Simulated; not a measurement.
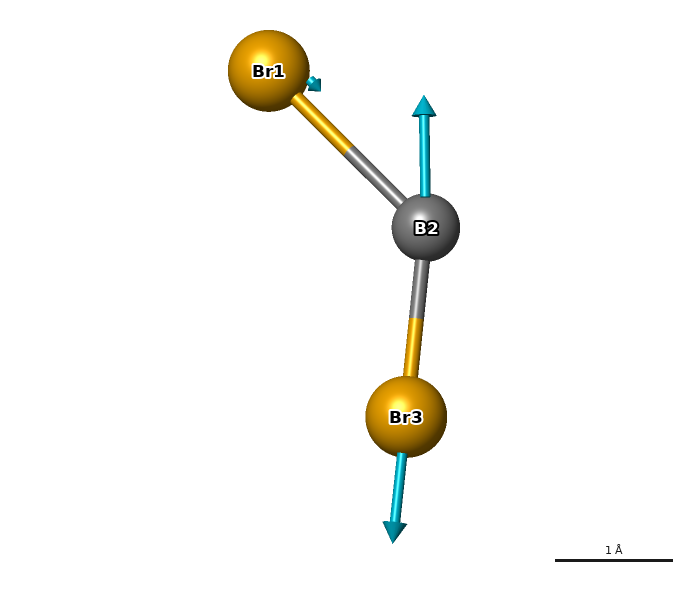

Arrows show the forces on the atoms, 0.1 Å of arrow for 1 eV/Å; forces under a tenth of the largest aren't drawn. Charge 0, doublet. Level of theory: PBE0-D4/def2-TZVPP.

Question: On which atom is the force largest, and how large is it?

Answer: On B2: 8.89 eV/Å.

Question: Along which bond is the force strongest?

Answer: B2–Br3, now 1.643 Å: the forces push its atoms apart, so a first step downhill lengthens it.

List the force components in the frame of the picture (x right, y up, z towards the viewer), in eV/Å.

| atom | Fx | Fy | Fz |
| --- | --- | --- | --- |
| Br1 | 0.97 | −1.01 | 0.46 |
| B2 | −0.13 | 8.81 | −1.19 |
| Br3 | −0.84 | −7.80 | 0.73 |

Timing: the PBE0-D4/def2-TZVPP run behind this (3 atoms in its input) took 1.9 s of wall time on 8 threads (processor not recorded). The program was a development build.
